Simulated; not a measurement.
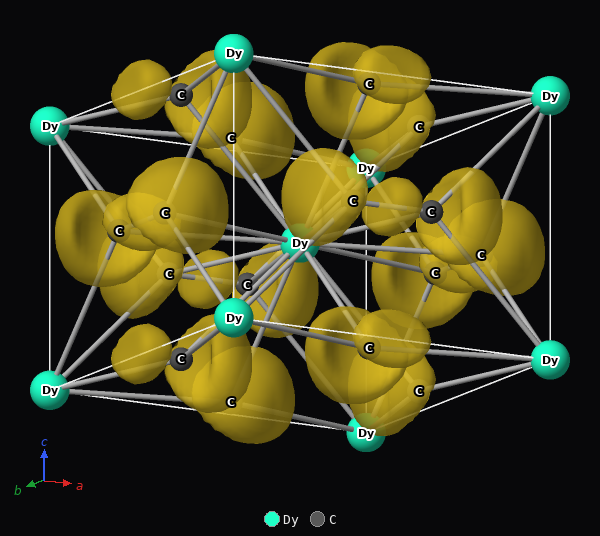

The picture shows: DyC$_{4}$. Isosurface of the ELF at 0.8 (yellow), seen at an oblique angle. Core shells and regions of very low density are left out. Sticks mark near contacts.

Space group I4/mmm; a structure generated by program, which may or may not match a known phase; computed without spin polarisation; no Hubbard U on the f states and no spin–orbit coupling.

Level of theory: DFT PBE, scalar-relativistic, plane waves, PAW; 4f electrons in the core of a trivalent norm-conserving potential.

Core electrons are replaced by pseudopotentials, and the valence fields are smoothed inside the atomic spheres.

```xyz
10
Lattice="5.3797 0.0000 0.0000 0.0000 5.3797 0.0000 0.0000 0.0000 3.9886" Properties=species:S:1:pos:R:3 pbc="T T T"
Dy    0.0000    0.0000    0.0000
Dy    2.6899    2.6899    1.9943
C     0.6696    2.6899    0.0000
C     3.3594    0.0000    1.9943
C     0.0000    2.0203    1.9943
C     2.6899    4.7102    0.0000
C     2.0203    0.0000    1.9943
C     4.7102    2.6899    0.0000
C     2.6899    0.6696    0.0000
C     0.0000    3.3594    1.9943
```

> Describe the localisation domains.

At this value the surface marks out four regions between bonded C–C atoms and eight regions wrapped around C (the valence shell of each), counted in one cell of 10 atoms. Regions shared between cells count once.

Values along some short contacts:
C–C (1.34 Å): the ELF peaks at about 0.90 between the atoms. Dy–C (2.77 Å): the ELF peaks at about 0.75 in the valence shell of C, 0.7 Å from its nucleus, and drops to about 0.10 between the two atoms (no localised pair shows between them).

Timing: the PBE cell relaxation behind this (5 atoms in its input) needed 2.8 min of wall time on one thread of Arm Neoverse V1, with a peak memory of 0.55 GiB. Launch command: `dft run input.yaml --threads 1 --pin off --max-ram 2560MiB --backend cpu --events-out ev --progress --plain --runs-dir out`. The host was shared with other jobs. The program was a development build.
